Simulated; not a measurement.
# HfGe3W2: what a guessed cell relaxes into, part 2 of 3

The task: take a trial cell of HfGe3W2 to zero force and stress.

DFT PBE, scalar-relativistic, plane waves, PAW. The steps go on from the part before.

## 3. Rough relaxation on the coarse mesh

input.yaml, as its differences from that of step 2:

```diff
@@ -25 +25,6 @@
   eigenvalues: true
+relax:
+  adjacent_minimum: "off"
+  f_tol: 0.04
+  max_steps: 70
+  cell: { stress_tol: 0.4 }
```

On the command line:

```bash
$ dft run input.yaml --threads 1 --pin off --max-ram 2560MiB --backend cpu --events-out ev --progress --plain --runs-dir out
```

Standard output:

```text
Warning: RAYON_NUM_THREADS=1 ignored (pool sized by the plan → 1); use --threads N
Engine: dft, aarch64-unknown-linux-gnu
Pseudopotentials: kind: paw
Pseudopotential: Hf, paw, valence charge 26, recommended cutoff 420 eV (normal), Hf.paw
Pseudopotential: Ge, paw, valence charge 14, recommended cutoff 420 eV (normal), Ge.paw
Pseudopotential: W, paw, valence charge 14, recommended cutoff 420 eV (normal), W.paw
Functional definition: PBE
  parameter kappa = 0.804
  parameter beta = 0.06672455060314922
  exchange = pbe_x(kappa = kappa, mu = beta*pi^2/3)
  correlation = pbe_c(beta = beta)
Crystal: 6 atoms, lattice volume = 124.861 Å³
Basis set: ecut = 420 eV, 2413 PW (Γ), exchange–correlation on 54×54×120 points (8 copies of the dense FFT grid, shifted against one another)
Bands: 58, of which v1, the nominal top of the filled ones, is band 48 counted from 1 (47 counted from 0)
Symmetry: 16 space group operations
Space group: P4/mmm (ITA 123), of the structure as read, at distance tolerance 5.0e-5 Å
k-points: 12 of 32
Non-local potential: Hf, projectors of the file, l = 0: 3, l = 1: 2, l = 2: 2, l = 3: 3
Non-local potential: Ge, projectors of the file, l = 0: 2, l = 1: 2, l = 2: 3, l = 3: 1
Non-local potential: W, projectors of the file, l = 0: 3, l = 1: 2, l = 2: 2, l = 3: 1
PAW form: soft (Blöchl's): semilocal exchange-correlation on the pseudo side does not see the compensation charge
PAW one-centre angular grid: Hf, 590 points (default); XC on 64 Gauss nodes
PAW one-centre angular grid: Ge, 590 points (default); XC on 64 Gauss nodes
PAW one-centre angular grid: W, 590 points (default); XC on 64 Gauss nodes
Initial density: superposition of atomic densities (neutral atoms: chi_scale 0, normalization atom), corrected by the library's trained network
Initial wavefunctions: pseudopotential atomic-orbital guess
Functional: x = pbe(κ = 0.804, μ = 0.2195149727645171), c = pbe(β = 0.06672455060314922)
SCF iter   1: F=—  HF=-49337.492662 eV  |F-HF|=—  |Δ(HF+E_count)|=         —  Δρ=1.42e-2  dr2=6.06e-1  ethr=1.77e-3  ⟨swp⟩=7.2  Hψ=2985  notcnv=0
preconditioner: auto → LDOS  [metal: Δε(μ)=0.038 eV  Ē_g=17.735 eV  σ=0.100 eV  W_gap=0.21  n_scr=38 (ndim 8)  ℏωp=28.2 eV  f_vac=0.154  D(μ)=4.17/eV (n_scr^D=38)  β→1.0]
SCF iter   2: F=—  HF=-49337.429530 eV  |F-HF|=—  |Δ(HF+E_count)|=   6.31e-2  Δρ=7.25e-3  dr2=8.98e-2  ethr=6.32e-4  ⟨swp⟩=2.2  Hψ=1322  notcnv=0  defer=33
SCF iter   3: F=—  HF=-49337.403426 eV  |F-HF|=—  |Δ(HF+E_count)|=   2.61e-2  Δρ=2.57e-3  dr2=1.10e-2  ethr=9.36e-5  ⟨swp⟩=2.1  Hψ=1174  notcnv=0  defer=33
SCF iter   4: F=—  HF=-49337.398109 eV  |F-HF|=—  |Δ(HF+E_count)|=   5.32e-3  Δρ=8.14e-4  dr2=2.43e-3  ethr=1.14e-5  ⟨swp⟩=2.1  Hψ=1141  notcnv=0  defer=33
SCF iter   5: F=—  HF=-49337.397718 eV  |F-HF|=—  |Δ(HF+E_count)|=   3.90e-4  Δρ=3.15e-4  dr2=2.86e-4  ethr=2.53e-6  ⟨swp⟩=2.2  Hψ=1084  notcnv=0  defer=33
SCF iter   6: F=—  HF=-49337.397741 eV  |F-HF|=—  |Δ(HF+E_count)|=   2.25e-5  Δρ=1.02e-4  dr2=2.50e-5  ethr=2.98e-7  ⟨swp⟩=2.0  Hψ=907  notcnv=0  defer=33
SCF iter   7: F=—  HF=-49337.397697 eV  |F-HF|=—  |Δ(HF+E_count)|=   4.44e-5  Δρ=4.00e-5  dr2=2.47e-6  ethr=2.61e-8  ⟨swp⟩=2.0  Hψ=1240  notcnv=0  defer=33
SCF iter   8: F=—  HF=-49337.397696 eV  |F-HF|=—  |Δ(HF+E_count)|=   1.77e-7  Δρ=1.49e-5  dr2=3.60e-7  ethr=2.57e-9  ⟨swp⟩=2.3  Hψ=1244  notcnv=0  defer=33
SCF iter   9: F=-49337.397697 eV  HF=-49337.397697 eV  |F-HF|=3.38e-8  |Δ(HF+E_count)|=   1.86e-7  Δρ=5.27e-6  dr2=4.65e-8  ethr=1.04e-10  ⟨swp⟩=12.1  Hψ=3117  notcnv=0
SCF 1 converged in 9 iterations: F = -49337.397697 eV  dr2 = 4.65e-8
relax step   1: F+E_penalty+E_count = -49337.39769657 eV  Δ(F+E_penalty+E_count) = +0.000e0 eV  max|allowed force component| = 2.349e1 eV/Å  Δτ_max = 0.0000 Å  P = +135.946 GPa  Ω = 124.861 Å³  (9 SCF iters, dr2 threshold 1.00e-7 eV, accepted)
Crystal: 6 atoms, lattice volume = 138.792 Å³
Basis set: ecut = 420 eV, 2709 PW (Γ), exchange–correlation on 54×54×120 points (8 copies of the dense FFT grid, shifted against one another)
Initial density: handed on by an earlier stage of this run
Initial wavefunctions: those handed on with the density
iter 1 solved again at ethr=1.81e-3 eV; its pass at ethr=3.10e-3 eV (dr2=1.74e0 eV) is discarded
SCF iter   1: F=—  HF=-49353.401920 eV  |F-HF|=—  |Δ(HF+E_count)|=         —  Δρ=2.32e-2  dr2=1.75e0  ethr=1.81e-3  ⟨swp⟩=1.0  Hψ=3378  notcnv=0
preconditioner: auto → LDOS  [metal: Δε(μ)=0.021 eV  Ē_g=17.148 eV  σ=0.100 eV  W_gap=0.12  n_scr=38 (ndim 8)  ℏωp=26.7 eV  f_vac=0.160  D(μ)=10.45/eV (n_scr^D=126)  β→1.0]
SCF iter   2: F=—  HF=-49353.032120 eV  |F-HF|=—  |Δ(HF+E_count)|=   3.70e-1  Δρ=1.33e-2  dr2=2.62e-1  ethr=1.81e-3  ⟨swp⟩=3.4  Hψ=1142  notcnv=0
SCF iter   3: F=—  HF=-49352.999393 eV  |F-HF|=—  |Δ(HF+E_count)|=   3.27e-2  Δρ=5.97e-3  dr2=1.09e-1  ethr=2.73e-4  ⟨swp⟩=2.0  Hψ=1432  notcnv=0  defer=30
SCF iter   4: F=—  HF=-49352.991616 eV  |F-HF|=—  |Δ(HF+E_count)|=   7.78e-3  Δρ=3.55e-3  dr2=4.68e-2  ethr=1.13e-4  ⟨swp⟩=2.0  Hψ=1056  notcnv=0  defer=30
SCF iter   5: F=—  HF=-49352.982230 eV  |F-HF|=—  |Δ(HF+E_count)|=   9.39e-3  Δρ=1.34e-3  dr2=1.01e-2  ethr=4.87e-5  ⟨swp⟩=2.0  Hψ=915  notcnv=0  defer=30
SCF iter   6: F=—  HF=-49352.982156 eV  |F-HF|=—  |Δ(HF+E_count)|=   7.40e-5  Δρ=9.75e-4  dr2=7.34e-3  ethr=1.05e-5  ⟨swp⟩=2.0  Hψ=794  notcnv=0  defer=30
SCF iter   7: F=—  HF=-49352.981823 eV  |F-HF|=—  |Δ(HF+E_count)|=   3.34e-4  Δρ=2.84e-4  dr2=2.31e-4  ethr=7.65e-6  ⟨swp⟩=1.8  Hψ=685  notcnv=0  defer=30
SCF iter   8: F=—  HF=-49352.981737 eV  |F-HF|=—  |Δ(HF+E_count)|=   8.58e-5  Δρ=8.33e-5  dr2=3.46e-5  ethr=2.41e-7  ⟨swp⟩=2.1  Hψ=1064  notcnv=0  defer=30
SCF iter   9: F=—  HF=-49352.981734 eV  |F-HF|=—  |Δ(HF+E_count)|=   2.83e-6  Δρ=4.64e-5  dr2=9.75e-6  ethr=3.61e-8  ⟨swp⟩=2.0  Hψ=1145  notcnv=0  defer=29
SCF iter  10: F=-49352.981736 eV  HF=-49352.981736 eV  |F-HF|=3.66e-9  |Δ(HF+E_count)|=   1.35e-6  Δρ=1.27e-5  dr2=2.50e-7  ethr=6.25e-10  ⟨swp⟩=10.7  Hψ=3312  notcnv=0
SCF 2 converged in 10 iterations: F = -49352.981736 eV  dr2 = 2.50e-7
relax step   2: F+E_penalty+E_count = -49352.98173555 eV  Δ(F+E_penalty+E_count) = -1.558e1 eV  max|allowed force component| = 1.128e1 eV/Å  Δτ_max = 0.1372 Å  P = +72.474 GPa  Ω = 138.792 Å³  energy of the carried Pulay correction = -7.448e-3 eV  (10 SCF iters, dr2 threshold 6.00e-7 eV, accepted)
Crystal: 6 atoms, lattice volume = 152.126 Å³
Basis set: ecut = 420 eV, 2957 PW (Γ), exchange–correlation on 54×54×120 points (8 copies of the dense FFT grid, shifted against one another)
iter 1 solved again at ethr=1.57e-3 eV; its pass at ethr=3.10e-3 eV (dr2=1.51e0 eV) is discarded
SCF iter   1: F=—  HF=-49360.847413 eV  |F-HF|=—  |Δ(HF+E_count)|=         —  Δρ=1.62e-2  dr2=1.51e0  ethr=1.57e-3  ⟨swp⟩=1.1  Hψ=3599  notcnv=0
preconditioner: auto → LDOS  [metal: Δε(μ)=0.027 eV  Ē_g=16.578 eV  σ=0.100 eV  W_gap=0.15  n_scr=38 (ndim 8)  ℏωp=25.5 eV  f_vac=0.178  D(μ)=8.59/eV (n_scr^D=76)  β→1.0]
SCF iter   2: F=—  HF=-49360.645093 eV  |F-HF|=—  |Δ(HF+E_count)|=   2.02e-1  Δρ=8.53e-3  dr2=1.24e-1  ethr=1.57e-3  ⟨swp⟩=2.5  Hψ=981  notcnv=0
SCF iter   3: F=—  HF=-49360.635889 eV  |F-HF|=—  |Δ(HF+E_count)|=   9.20e-3  Δρ=3.46e-3  dr2=3.68e-2  ethr=1.29e-4  ⟨swp⟩=2.0  Hψ=1440  notcnv=0  defer=18
SCF iter   4: F=—  HF=-49360.628408 eV  |F-HF|=—  |Δ(HF+E_count)|=   7.48e-3  Δρ=1.78e-3  dr2=1.04e-2  ethr=3.83e-5  ⟨swp⟩=2.0  Hψ=1061  notcnv=0  defer=19
SCF iter   5: F=—  HF=-49360.626324 eV  |F-HF|=—  |Δ(HF+E_count)|=   2.08e-3  Δρ=6.20e-4  dr2=1.32e-3  ethr=1.08e-5  ⟨swp⟩=2.0  Hψ=950  notcnv=0  defer=19
SCF iter   6: F=—  HF=-49360.626210 eV  |F-HF|=—  |Δ(HF+E_count)|=   1.14e-4  Δρ=2.13e-4  dr2=1.99e-4  ethr=1.37e-6  ⟨swp⟩=2.0  Hψ=1202  notcnv=0  defer=19
SCF iter   7: F=—  HF=-49360.626193 eV  |F-HF|=—  |Δ(HF+E_count)|=   1.71e-5  Δρ=5.90e-5  dr2=7.74e-6  ethr=2.08e-7  ⟨swp⟩=2.1  Hψ=1177  notcnv=0  defer=19
SCF iter   8: F=—  HF=-49360.626196 eV  |F-HF|=—  |Δ(HF+E_count)|=   3.58e-6  Δρ=2.73e-5  dr2=3.45e-6  ethr=8.06e-9  ⟨swp⟩=2.0  Hψ=1150  notcnv=0  defer=19
SCF iter   9: F=-49360.626197 eV  HF=-49360.626197 eV  |F-HF|=1.27e-7  |Δ(HF+E_count)|=   7.90e-8  Δρ=8.57e-6  dr2=2.08e-7  ethr=6.25e-10  ⟨swp⟩=8.9  Hψ=3345  notcnv=0
the search or the solves at the SCF's close seem to have found levels that the self-consistency loop had missed (the run counts 2). By its estimate they hold under 1e-12 electrons; where the run keeps them, the occupations were computed again with them
SCF 3 converged in 9 iterations: F = -49360.626197 eV  dr2 = 2.08e-7
relax step   3: F+E_penalty+E_count = -49360.62619667 eV  Δ(F+E_penalty+E_count) = -7.644e0 eV  max|allowed force component| = 6.447e0 eV/Å  Δτ_max = 0.0856 Å  P = +38.387 GPa  Ω = 152.126 Å³  energy of the carried Pulay correction = -1.388e-2 eV  (9 SCF iters, dr2 threshold 6.00e-7 eV, accepted)
[... from here on, the SCF cycles and remarks between the steps are left out ...]
relax step   4: F+E_penalty+E_count = -49364.96436986 eV  Δ(F+E_penalty+E_count) = -4.338e0 eV  max|allowed force component| = 3.064e0 eV/Å  Δτ_max = 0.1131 Å  P = +16.247 GPa  Ω = 163.941 Å³  energy of the carried Pulay correction = -1.909e-2 eV  (9 SCF iters, dr2 threshold 6.00e-7 eV, accepted)
relax step   5: F+E_penalty+E_count = -49366.75047174 eV  Δ(F+E_penalty+E_count) = -1.786e0 eV  max|allowed force component| = 6.723e-1 eV/Å  Δτ_max = 0.1269 Å  P = +5.069 GPa  Ω = 168.057 Å³  energy of the carried Pulay correction = -2.081e-2 eV  (9 SCF iters, dr2 threshold 6.00e-7 eV, accepted)
relax step   6: F+E_penalty+E_count = -49366.96320234 eV  Δ(F+E_penalty+E_count) = -2.127e-1 eV  max|allowed force component| = 1.818e-1 eV/Å  Δτ_max = 0.0089 Å  P = -1.350 GPa  Ω = 172.725 Å³  energy of the carried Pulay correction = -2.270e-2 eV  (7 SCF iters, dr2 threshold 6.00e-7 eV, accepted)
relax step   7: F+E_penalty+E_count = -49366.97227286 eV  Δ(F+E_penalty+E_count) = -9.071e-3 eV  max|allowed force component| = 9.062e-2 eV/Å  Δτ_max = 0.0058 Å  P = -0.101 GPa  Ω = 170.652 Å³  energy of the carried Pulay correction = -2.187e-2 eV  (6 SCF iters, dr2 threshold 6.00e-7 eV, accepted)
relax step   8: F+E_penalty+E_count = -49366.97421228 eV  Δ(F+E_penalty+E_count) = -1.939e-3 eV  max|allowed force component| = 2.672e-2 eV/Å  Δτ_max = 0.0021 Å  P = -0.014 GPa  Ω = 171.160 Å³  energy of the carried Pulay correction = -2.207e-2 eV  (5 SCF iters, dr2 threshold 6.00e-7 eV, accepted)
relax step   9: F+E_penalty+E_count = -49367.37538058 eV  Δ(F+E_penalty+E_count) = -4.012e-1 eV  max|allowed force component| = 1.907e-2 eV/Å  Δτ_max = 0.0000 Å  P = +3.400 GPa  Ω = 171.160 Å³  stress off target by 4.89e0 GPa  SCF on the basis re-selected at this cell (its energy is not comparable with the rows above)  (10 SCF iters)
relax step  10: F+E_penalty+E_count = -49367.47326577 eV  Δ(F+E_penalty+E_count) = -9.789e-2 eV  max|allowed force component| = 1.835e-1 eV/Å  Δτ_max = 0.0343 Å  P = +0.896 GPa  Ω = 174.798 Å³  energy of the carried Pulay correction = -7.273e-4 eV  (7 SCF iters, dr2 threshold 6.00e-7 eV, accepted)
relax step  11: F+E_penalty+E_count = -49367.48068211 eV  Δ(F+E_penalty+E_count) = -7.416e-3 eV  max|allowed force component| = 2.544e-4 eV/Å  Δτ_max = 0.0051 Å  P = -0.053 GPa  Ω = 176.440 Å³  energy of the carried Pulay correction = -1.101e-3 eV  (6 SCF iters, dr2 threshold 6.00e-7 eV, accepted)
iter 1 solved again at ethr=8.84e-8 eV; its pass at ethr=3.10e-3 eV (dr2=8.49e-5 eV) is discarded
SCF iter   1: F=—  HF=-49367.462021 eV  |F-HF|=—  |Δ(HF+E_count)|=         —  Δρ=7.44e-4  dr2=7.95e-5  ethr=8.84e-8  ⟨swp⟩=3.8  Hψ=4435  notcnv=0
preconditioner: auto → LDOS  [metal: Δε(μ)=0.049 eV  Ē_g=15.619 eV  σ=0.100 eV  W_gap=0.26  n_scr=46 (ndim 8)  ℏωp=23.7 eV  f_vac=0.179  D(μ)=5.77/eV (n_scr^D=38)  β→1.0]
SCF iter   2: F=—  HF=-49367.481682 eV  |F-HF|=—  |Δ(HF+E_count)|=   1.97e-2  Δρ=9.09e-5  dr2=8.92e-5  ethr=8.29e-8  ⟨swp⟩=3.0  Hψ=984  notcnv=0
SCF iter   3: F=—  HF=-49367.481677 eV  |F-HF|=—  |Δ(HF+E_count)|=   4.85e-6  Δρ=2.93e-5  dr2=6.03e-6  ethr=8.29e-8  ⟨swp⟩=2.0  Hψ=776  notcnv=0
SCF iter   4: F=—  HF=-49367.481686 eV  |F-HF|=—  |Δ(HF+E_count)|=   8.52e-6  Δρ=2.02e-5  dr2=3.60e-6  ethr=6.28e-9  ⟨swp⟩=2.0  Hψ=1163  notcnv=0
SCF iter   5: F=—  HF=-49367.481686 eV  |F-HF|=—  |Δ(HF+E_count)|=   3.12e-7  Δρ=1.65e-5  dr2=1.17e-6  ethr=3.75e-9  ⟨swp⟩=2.0  Hψ=1250  notcnv=0
SCF iter   6: F=—  HF=-49367.481686 eV  |F-HF|=—  |Δ(HF+E_count)|=   3.56e-7  Δρ=4.74e-6  dr2=1.48e-7  ethr=1.22e-9  ⟨swp⟩=2.0  Hψ=1249  notcnv=0
SCF iter   7: F=-49367.481686 eV  HF=-49367.481686 eV  |F-HF|=5.09e-10  |Δ(HF+E_count)|=   6.20e-9  Δρ=9.58e-7  dr2=2.80e-9  ethr=4.00e-12  ⟨swp⟩=4.2  Hψ=2833  notcnv=0
SCF 12 converged in 7 iterations: F = -49367.481686 eV  dr2 = 2.80e-9
relax step  12: F+E_penalty+E_count = -49367.48168566 eV  Δ(F+E_penalty+E_count) = -1.004e-3 eV  max|allowed force component| = 1.964e-6 eV/Å  Δτ_max = 0.0000 Å  P = -0.062 GPa  Ω = 176.440 Å³  stress off target by 8.63e-2 GPa  SCF on the basis re-selected at this cell (its energy is not comparable with the rows above)  (7 SCF iters)
basis re-selected at this cell: Δ(F+E_penalty+E_count) = -1.004e-3 eV, ΔP = -0.008 GPa vs the last step (what re-selecting the basis moved, of the pressure what is left beyond the Pulay correction that the steps carried, after the strain that the cell walked since its last selection, with what the two solves' SCF thresholds leave and, on support functions, any second-order correction that the steps lacked; it is no measure of the basis error at this ecutwfc). This SCF's stress stands 8.63e-2 GPa from its target on what of the cell is left free (relax.cell.stress_tol is 4.00e-1 GPa) and its largest allowed force component is 1.96e-6 eV/Å (relax.f_tol is 4.00e-2 eV/Å): within both
SCF converged after 7 iterations
Free energy (F): -49367.481686 eV
Harris-Foulkes:  -49367.481686 eV  (|F-HF|=5.09e-10)
Internal energy: -49367.452912 eV  (E = F + TS)
E sigma→0 (E₀):  -49367.467299 eV
Entropy (-TS):   -0.028774 eV (-4.796 meV/atom)
Fermi energy:    8.630360 eV
--- Per-component energies (eV) ---
  E_band       = -1278.002820
  E_kinetic    = 1650.944583
  E_local      = -19992.869514  (includes V_loc(G=0)·N_el)
  E_nonlocal   = 15.485397
  E_hartree    = 8869.575171
  E_xc         = -1053.533516
  E_vxc        = -927.891012  (∫ρ·V_xc dr)
  E_paw        = -30110.676123  (= ΣΔE_a)
  E_vpaw       = 237.173791  (= ΣTr[D̂ρ^β])
  E_aug_tail   = 0.000770  (compensation charges beyond the density's cutoff)
  E_ewald      = -8746.379679
  E_smearing   = -0.028774  (= −TS)
  E_closure    = 0.000000  (closes the sum)
  Σ components = -49367.481686   (vs F -49367.481686, Δ=0.00e0)
--- Forces (eV/Å), atoms counted from 1 ---
  atom   1  Hf     0.00000000     0.00000000     0.00000000
  atom   2  Ge    -0.00000000    -0.00000000     0.00000000
  atom   3  Ge     0.00000000     0.00000000     0.00000196
  atom   4  Ge     0.00000000     0.00000000    -0.00000196
  atom   5  W      0.00000000     0.00000000     0.00000000
  atom   6  W     -0.00000000     0.00000000     0.00000000
  max |Σ_I F_I| component: 7.34e-29 eV/Å
--- Stress (GPa, compression-positive) ---
       -0.086287       0.000000       0.000000
        0.000000      -0.086287       0.000000
        0.000000       0.000000      -0.012634
  P = ⅓ Tr σ = -0.0617 GPa (-0.617 kbar)
--- Band table (eV; the first three rows and the last of 12) ---
  k-point 0: bands = ["-65.4241", "-65.4160", "-55.2125", "-29.8873", "-29.8873", "-29.6466", "-29.6466", "-29.6259", "-29.6016", "-23.9225", "-23.9225", "-23.5196", "-15.7960", "-15.7365", "-15.7334", "-15.6872", "-15.6872", "-15.6777", "-15.6567", "-15.6567", "-15.6268", "-15.6129", "-15.6056", "-15.6056", "-15.5973", "-15.5934", "-15.5716", "-5.3531", "-5.3531", "-5.2037", "-5.1861", "-5.0608", "-5.0608", "-5.0169", "-2.8954", "-0.8437", "1.3973", "3.7195", "5.6870", "5.6870", "5.7370", "6.2176", "6.2176", "7.3522", "8.1626", "8.4034", "8.4514", "8.6755", "8.6755", "8.9111", "9.2929", "9.4531", "9.4531", "9.7221", "10.2665", "10.2665", "10.8862", "11.1064"]
  k-point 1: bands = ["-65.4241", "-65.4160", "-55.2125", "-29.8873", "-29.8873", "-29.6466", "-29.6466", "-29.6259", "-29.6016", "-23.9225", "-23.9225", "-23.5198", "-15.7960", "-15.7364", "-15.7185", "-15.6872", "-15.6872", "-15.6777", "-15.6575", "-15.6575", "-15.6268", "-15.6129", "-15.6047", "-15.6047", "-15.5973", "-15.5934", "-15.5864", "-5.3531", "-5.3531", "-5.2037", "-5.1861", "-5.0608", "-5.0608", "-5.0176", "-2.8416", "-0.7850", "0.7511", "5.1417", "5.7376", "5.7878", "5.7878", "6.0993", "6.0993", "6.9103", "7.7225", "8.5298", "8.6266", "8.7248", "8.7248", "9.0581", "9.0581", "9.0738", "9.3331", "9.6061", "9.7167", "10.8862", "11.1271", "11.1271"]
  k-point 2: bands = ["-65.4229", "-65.4171", "-55.2125", "-29.8901", "-29.8797", "-29.6563", "-29.6548", "-29.6223", "-29.6051", "-23.9239", "-23.9225", "-23.5195", "-15.7761", "-15.7333", "-15.7217", "-15.6877", "-15.6841", "-15.6737", "-15.6620", "-15.6552", "-15.6238", "-15.6148", "-15.6057", "-15.6045", "-15.5991", "-15.5930", "-15.5719", "-5.3534", "-5.3530", "-5.2038", "-5.1860", "-5.0610", "-5.0608", "-5.0169", "-2.4395", "-0.7125", "1.3123", "3.9471", "4.7982", "5.5127", "5.6788", "5.8627", "6.0221", "6.5868", "7.6600", "7.9611", "8.3539", "8.3780", "8.5248", "9.1216", "9.2900", "9.4610", "9.5563", "10.2561", "10.3006", "11.0943", "11.4043", "11.4866"]
  k-point 11: bands = ["-65.4198", "-65.4198", "-55.2124", "-29.9681", "-29.8167", "-29.7397", "-29.6136", "-29.6136", "-29.5922", "-23.9251", "-23.9251", "-23.5193", "-15.7179", "-15.6983", "-15.6938", "-15.6806", "-15.6806", "-15.6683", "-15.6683", "-15.6589", "-15.6197", "-15.6158", "-15.6029", "-15.6029", "-15.6003", "-15.5941", "-15.5881", "-5.3533", "-5.3533", "-5.2039", "-5.1856", "-5.0611", "-5.0611", "-5.0169", "-0.7264", "0.5224", "0.5906", "2.3944", "2.3944", "5.2027", "5.4012", "5.4012", "6.8042", "6.8397", "7.5994", "7.5994", "7.7107", "7.7107", "8.8767", "9.0673", "9.3361", "9.5682", "9.5953", "9.5953", "9.9514", "10.6072", "10.6072", "11.8252"]
--- Relaxed structure (10 steps of the walk, 10 accepted, 2 SCFs on fresh bases) ---
  F+E_penalty+E_count = -49367.48168566 eV   max|allowed force component| = 1.964e-6 eV/Å   (the final SCF, on the basis selected at the relaxed cell)
  cell:  # Å, volume = 176.4400 Å³
    - [4.740627995176632, 2.63737426697531e-33, 0.0]
    - [2.63737426697531e-33, 4.740627995176632, 0.0]
    - [0.0, 0.0, 7.851006601570157]
  atoms:
    - { symbol: Hf, position: [0.5, 0.5, 0.5] }
    - { symbol: Ge, position: [-1.8927532027756955e-35, -7.155530400737384e-36, -5.356833360114418e-19] }
    - { symbol: Ge, position: [0.5, 0.5, 0.8329701660928356] }
    - { symbol: Ge, position: [0.5, 0.5, 0.16702983390716447] }
    - { symbol: W, position: [2.2225011475101364e-35, 0.5, -5.356833360114418e-19] }
    - { symbol: W, position: [0.5, 7.58420272889189e-37, -5.356833360114418e-19] }
```

It took 96 s on 1 thread of Arm Neoverse V1, shared host; peak memory 0.45 GiB.

Relaxation path:

```csv
step,E - E(step 1) (eV/cell),largest force component (eV/Å),pressure (GPa),volume (Å³)
1,0.0000,23.4881,135.95,124.86
2,-15.5840,11.2785,72.47,138.79
3,-23.2285,6.4470,38.39,152.13
4,-27.5667,3.0638,16.25,163.94
5,-29.3528,0.6723,5.07,168.06
6,-29.5655,0.1818,-1.35,172.73
7,-29.5746,0.0906,-0.10,170.65
8,-29.5765,0.0267,-0.01,171.16
9,-29.9777,0.0191,3.40,171.16
10,-30.0756,0.1835,0.90,174.80
11,-30.0830,0.0003,-0.05,176.44
12,-30.0840,0.0000,-0.06,176.44
```

Step 1 is the start. Steps 9, 12 each repeat the geometry before them on a plane-wave basis chosen anew, so the energy can jump there without any move.

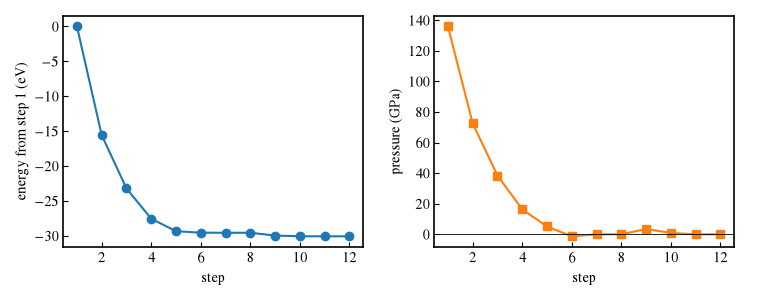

Energy and pressure along the relaxation.

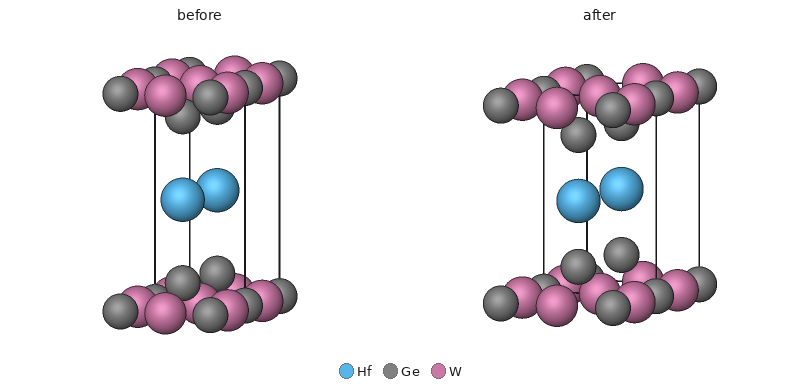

Before and after, at one scale.

|  | before | after | change |
| --- | --- | --- | --- |
| a (Å) | 3.802 | 4.741 | +24.7 % |
| b (Å) | 3.802 | 4.741 | +24.7 % |
| c (Å) | 8.636 | 7.851 | -9.1 % |
| volume (Å³/atom) | 20.81 | 29.41 | +41.3 % |
| shortest distance (Å) | 1.901 | 2.370 | +24.7 % |
| space group (0.01 Å) | P4/mmm | P4/mmm | same |

Forces and stress were held to the start's 16 operations: a distortion of lower symmetry was not tested.

(Continued in part 3 of 3.)
